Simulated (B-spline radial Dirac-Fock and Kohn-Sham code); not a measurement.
Hs⁶⁺. Method: a Dirac–Hartree–Slater potential; 1 + βP₂(cos θ) + (δ + γ cos²θ) sin θ cos φ with E1 and E1–E2 terms (computed with a B-spline radial code). Open shells are averaged over j.

Before looking at the plot, say what to expect. Its caption: Angular distribution of photoelectrons from P2 (6p1/2) in the plane of the polarisation E (up) and the photon direction k (right), relative to an isotropic one.

At 524 eV, β = 0.317, γ = 0.072 and δ = 0.048. At 1.00 keV, β = 0.132, γ = 0.456 and δ = 0.022. At 5.41 keV, β = 1.673, γ = 0.288 and δ = −0.033. At 5.41 keV the emission 45° forward of E is 1.1 times that 45° backward, and the lobe peaks 3.0° from E towards k.

The computed plot:

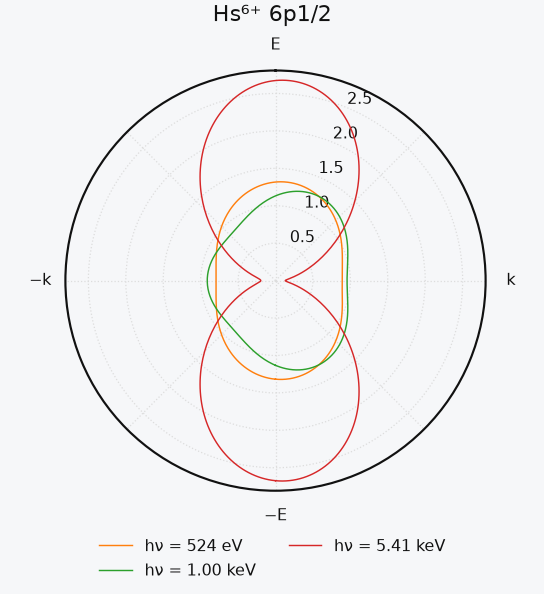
